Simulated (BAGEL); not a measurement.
# triplet C3H3FO at 4 levels

Aim: a comparison of 4 runs (UHF/3-21G, ROHF/6-31G*, UHF/6-31G*, ROHF/def2-SVP) of triplet C3H3FO. 

The calculation is run with BAGEL 1.2.2.

2 further runs of the same task are left out: 2 set aside as unsound or not needed. Runs told in other sessions of the task aren't counted.

### Step 1. The molecule

C3H3FO: 8 atoms, total charge 0, spin state triplet. As SMILES of the parent species, `C=CC(=O)F`. Geometry: relaxed at GFN2-xTB. This is one conformer, not always the lowest. That shape belongs to the parent species and isn't relaxed for this state.

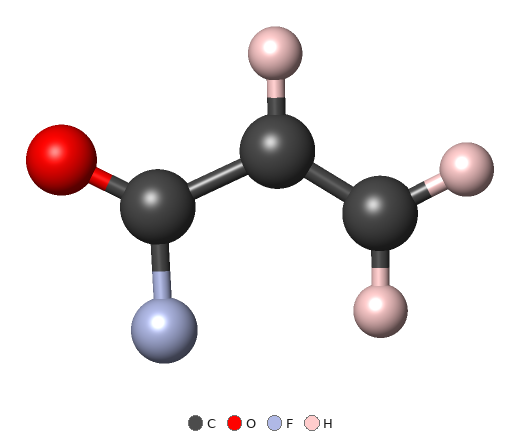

The structure, seen from a chosen angle (carbon dark grey, oxygen red, fluorine light blue, hydrogen pink).

### Step 2. A single-point energy at UHF/3-21G (density fitting with qzvpp-jkfit) (run 1)

hf.json reads:

```json
{ "bagel": [

{
  "title": "molecule",
  "basis": "3-21g",
  "df_basis": "qzvpp-jkfit",
  "angstrom": true,
  "geometry": [
    { "atom": "C", "xyz": [      -0.777660,       0.835380,       0.434810 ] },
    { "atom": "C", "xyz": [      -0.286490,      -0.385060,       0.253240 ] },
    { "atom": "C", "xyz": [       0.904670,      -0.663360,      -0.547350 ] },
    { "atom": "O", "xyz": [       1.416800,      -1.704690,      -0.779260 ] },
    { "atom": "F", "xyz": [       1.453160,       0.474260,      -1.072030 ] },
    { "atom": "H", "xyz": [      -1.658160,       1.006080,       1.030340 ] },
    { "atom": "H", "xyz": [      -0.313040,       1.702010,      -0.007310 ] },
    { "atom": "H", "xyz": [      -0.739260,      -1.264630,       0.687570 ] }
  ]
},

{ "title": "uhf", "charge": 0, "nopen": 2 },

{ "title": "print", "file": "orbitals.molden", "orbitals": true }

]}
```

Run with:

```
$ BAGEL_NUM_THREADS=1 BAGEL hf.json > hf.out
```

The program printed:

```text
* using 1 threads per process

  ===============================================================
  ===============================================================

  *** Geometry ***

  { "atom" : "C", "xyz" : [     -1.469564,      1.578639,      0.821672 ] },
  { "atom" : "C", "xyz" : [     -0.541388,     -0.727658,      0.478554 ] },
  { "atom" : "C", "xyz" : [      1.709579,     -1.253569,     -1.034342 ] },
  { "atom" : "O", "xyz" : [      2.677364,     -3.221397,     -1.472588 ] },
  { "atom" : "F", "xyz" : [      2.746074,      0.896222,     -2.025843 ] },
  { "atom" : "H", "xyz" : [     -3.133468,      1.901216,      1.947060 ] },
  { "atom" : "H", "xyz" : [     -0.591560,      3.216333,     -0.013814 ] },
  { "atom" : "H", "xyz" : [     -1.396999,     -2.389804,      1.299319 ] },

  Number of auxiliary basis functions:      433

  Since a DF basis is specified, we compute 2- and 3-index integrals:
    o Being stored without compression. Storage requirement is 0.009 GB

  Number of basis functions:       51
  Number of electrons      :       38

    * METHOD: MOLECULE                             0.12

  *** Open-shell HF ***

  === Nuclear Repulsion ===
   161.1561537749

      * DIIS with orbital gradients will be used.

  === UHF iteration (3-21g) ===
      0       -287.72018101          0.05720615           0.06
      1       -287.83844824          0.04170545           0.06
      2       -287.88104772          0.02937230           0.05
      3       -287.92100098          0.00248366           0.06
      4       -287.92344320          0.00144161           0.06
      5       -287.92522441          0.00093994           0.06
      6       -287.92662120          0.00051287           0.05
      7       -287.92715434          0.00038073           0.06
      8       -287.92753235          0.00021428           0.06
      9       -287.92762871          0.00011131           0.06
     10       -287.92764350          0.00004084           0.05
     11       -287.92764451          0.00001694           0.06
     12       -287.92764479          0.00000625           0.06
     13       -287.92764481          0.00000239           0.06
     14       -287.92764482          0.00000089           0.06
     15       -287.92764482          0.00000019           0.06
     16       -287.92764482          0.00000011           0.06
     17       -287.92764482          0.00000008           0.06
     18       -287.92764482          0.00000006           0.06
     19       -287.92764482          0.00000004           0.06
     20       -287.92764482          0.00000003           0.06
     21       -287.92764482          0.00000002           0.06
     22       -287.92764482          0.00000001           0.06
    * SCF iteration converged.

    * S^2 (UHF) is 2.1169

    * Permanent dipole moment:
           (    1.107485,    -0.358292,    -0.731663) a.u.

    * METHOD: UHF                                  1.45

    * METHOD: PRINT                                0.00

  ===============================================================
```

It took 1.7 s on 1 thread of Arm Neoverse V2, shared host.

### Step 3. A single-point energy at ROHF/6-31G(d) (density fitting with qzvpp-jkfit, spherical functions) (run 2)

calc.json reads:

```json
{ "bagel" : [

{
  "title" : "molecule",
  "basis" : "6-31gs.json",
  "df_basis" : "qzvpp-jkfit",
  "angstrom" : "true",
  "geometry" : [
    { "atom" : "C", "xyz" : [      -0.777660,       0.835380,       0.434810 ] },
    { "atom" : "C", "xyz" : [      -0.286490,      -0.385060,       0.253240 ] },
    { "atom" : "C", "xyz" : [       0.904670,      -0.663360,      -0.547350 ] },
    { "atom" : "O", "xyz" : [       1.416800,      -1.704690,      -0.779260 ] },
    { "atom" : "F", "xyz" : [       1.453160,       0.474260,      -1.072030 ] },
    { "atom" : "H", "xyz" : [      -1.658160,       1.006080,       1.030340 ] },
    { "atom" : "H", "xyz" : [      -0.313040,       1.702010,      -0.007310 ] },
    { "atom" : "H", "xyz" : [      -0.739260,      -1.264630,       0.687570 ] }
  ]
},

{ "title" : "rohf", "nopen" : 2 },

{ "title" : "print", "file" : "orbitals.molden", "orbitals" : "true" }

]}
```

The basis set 6-31G* is read from a file made from the Basis Set Exchange's data (not shown).

Run with:

```
$ BAGEL_NUM_THREADS=1 BAGEL calc.json > calc.out
```

The program printed:

```text
* using 1 threads per process

  ===============================================================
  ===============================================================

  *** Geometry ***

  { "atom" : "C", "xyz" : [     -1.469564,      1.578639,      0.821672 ] },
  { "atom" : "C", "xyz" : [     -0.541388,     -0.727658,      0.478554 ] },
  { "atom" : "C", "xyz" : [      1.709579,     -1.253569,     -1.034342 ] },
  { "atom" : "O", "xyz" : [      2.677364,     -3.221397,     -1.472588 ] },
  { "atom" : "F", "xyz" : [      2.746074,      0.896222,     -2.025843 ] },
  { "atom" : "H", "xyz" : [     -3.133468,      1.901216,      1.947060 ] },
  { "atom" : "H", "xyz" : [     -0.591560,      3.216333,     -0.013814 ] },
  { "atom" : "H", "xyz" : [     -1.396999,     -2.389804,      1.299319 ] },

  Number of auxiliary basis functions:      433

  Since a DF basis is specified, we compute 2- and 3-index integrals:
    o Being stored without compression. Storage requirement is 0.020 GB

  Number of basis functions:       76
  Number of electrons      :       38

    * METHOD: MOLECULE                             0.18

  *** Open-shell HF ***

  === Nuclear Repulsion ===
   161.1561537749

      * DIIS with orbital gradients will be used.

  === ROHF iteration (6-31gs.json) ===
      0       -289.26000730          0.04574270           0.10
      1       -289.39983919          0.03448475           0.10
      2       -289.45360226          0.02473737           0.09
      3       -289.51265708          0.00191369           0.10
      4       -289.51399137          0.00107576           0.09
      5       -289.51462312          0.00056380           0.10
      6       -289.51496692          0.00018790           0.10
      7       -289.51505725          0.00008379           0.10
      8       -289.51507939          0.00003267           0.10
      9       -289.51508963          0.00001304           0.09
     10       -289.51508973          0.00000441           0.10
     11       -289.51509046          0.00000236           0.10
     12       -289.51509072          0.00000062           0.10
     13       -289.51509077          0.00000018           0.10
     14       -289.51509082          0.00000007           0.09
     15       -289.51509082          0.00000003           0.10
     16       -289.51509083          0.00000002           0.10
     17       -289.51509083          0.00000001           0.09
    * SCF iteration converged.

    * S^2 (ROHF) is 2.0000

    * Permanent dipole moment:
           (    1.217080,    -0.611976,    -0.777336) a.u.

    * METHOD: ROHF                                 1.89

    * METHOD: PRINT                                0.01

  ===============================================================
```

Wall time 2.2 s (1 thread of Arm Neoverse V2, shared host); peak memory 0.095 GiB.

Run 3 isn't shown in full; the table further down has it.

### Step 4. The energy at ROHF/def2-SVP (density fitting with qzvpp-jkfit) (run 4)

calc.json reads:

```json
{ "bagel": [

{
  "title": "molecule",
  "basis": "svp",
  "df_basis": "qzvpp-jkfit",
  "angstrom": true,
  "geometry": [
    { "atom": "C", "xyz": [      -0.777660,       0.835380,       0.434810 ] },
    { "atom": "C", "xyz": [      -0.286490,      -0.385060,       0.253240 ] },
    { "atom": "C", "xyz": [       0.904670,      -0.663360,      -0.547350 ] },
    { "atom": "O", "xyz": [       1.416800,      -1.704690,      -0.779260 ] },
    { "atom": "F", "xyz": [       1.453160,       0.474260,      -1.072030 ] },
    { "atom": "H", "xyz": [      -1.658160,       1.006080,       1.030340 ] },
    { "atom": "H", "xyz": [      -0.313040,       1.702010,      -0.007310 ] },
    { "atom": "H", "xyz": [      -0.739260,      -1.264630,       0.687570 ] }
  ]
},

{ "title": "rohf", "nopen": 2 },

{ "title": "print", "file": "orbitals.molden", "orbitals": true }

]}
```

Run with:

```
$ BAGEL_NUM_THREADS=1 BAGEL calc.json > calc.out
```

The program printed:

```text
* using 1 threads per process

  ===============================================================
  ===============================================================

  *** Geometry ***

  { "atom" : "C", "xyz" : [     -1.469564,      1.578639,      0.821672 ] },
  { "atom" : "C", "xyz" : [     -0.541388,     -0.727658,      0.478554 ] },
  { "atom" : "C", "xyz" : [      1.709579,     -1.253569,     -1.034342 ] },
  { "atom" : "O", "xyz" : [      2.677364,     -3.221397,     -1.472588 ] },
  { "atom" : "F", "xyz" : [      2.746074,      0.896222,     -2.025843 ] },
  { "atom" : "H", "xyz" : [     -3.133468,      1.901216,      1.947060 ] },
  { "atom" : "H", "xyz" : [     -0.591560,      3.216333,     -0.013814 ] },
  { "atom" : "H", "xyz" : [     -1.396999,     -2.389804,      1.299319 ] },

  Number of auxiliary basis functions:      433

  Since a DF basis is specified, we compute 2- and 3-index integrals:
    o Being stored without compression. Storage requirement is 0.025 GB

  Number of basis functions:       85
  Number of electrons      :       38

    * METHOD: MOLECULE                             0.17

  *** Open-shell HF ***

  === Nuclear Repulsion ===
   161.1561537749

      * DIIS with orbital gradients will be used.

  === ROHF iteration (svp) ===
      0       -289.06715749          0.03697259           0.11
      1       -289.20173441          0.02641936           0.11
      2       -289.24474919          0.01874576           0.11
      3       -289.28957456          0.00167655           0.11
      4       -289.29062807          0.00086787           0.11
      5       -289.29116475          0.00046459           0.11
      6       -289.29142679          0.00017988           0.11
      7       -289.29150482          0.00006010           0.11
      8       -289.29153439          0.00002887           0.11
      9       -289.29153872          0.00000980           0.11
     10       -289.29154056          0.00000483           0.11
     11       -289.29154135          0.00000155           0.11
     12       -289.29154136          0.00000065           0.11
     13       -289.29154142          0.00000041           0.11
     14       -289.29154146          0.00000021           0.11
     15       -289.29154146          0.00000013           0.11
     16       -289.29154147          0.00000006           0.11
     17       -289.29154147          0.00000002           0.11
     18       -289.29154148          0.00000001           0.11
     19       -289.29154148          0.00000001           0.11
    * SCF iteration converged.

    * S^2 (ROHF) is 2.0000

    * Permanent dipole moment:
           (    1.228643,    -0.571821,    -0.790290) a.u.

    * METHOD: ROHF                                 2.37

    * METHOD: PRINT                                0.01

  ===============================================================
```

Wall time 2.7 s (1 thread of Arm Neoverse V2, shared host); peak memory 0.1 GiB.

### Step 5. All runs side by side

```csv
run,level,energy (Eh),dipole moment (D),⟨S²⟩,wall time
1,UHF/3-21G (density fitting with qzvpp-jkfit),-287.927645,3.49,2.117,1.7 s
2,"ROHF/6-31G* (density fitting with qzvpp-jkfit, spherical functions)",-289.515091,3.99,2.000,2.2 s
3,"UHF/6-31G* (density fitting with qzvpp-jkfit, spherical functions)",-289.526638,3.67,2.077,2.9 s
4,ROHF/def2-SVP (density fitting with qzvpp-jkfit),-289.291541,3.99,2.000,2.7 s
```

### Step 6. Summary of results

```
            quantity          value
 run 4: total energy  -289.29154 Eh
run 4: dipole moment         3.99 D
         run 4: ⟨S²⟩          2.000
```

**Reading.** The dipole moment (its size) runs from 3.49 D (UHF/3-21G) to 3.99 D (ROHF/def2-SVP). The two ends differ in method and basis. Spin contamination of the reference: run 1 ⟨S²⟩ = 2.12. All runs together took 9.6 s, the longest 2.9 s.
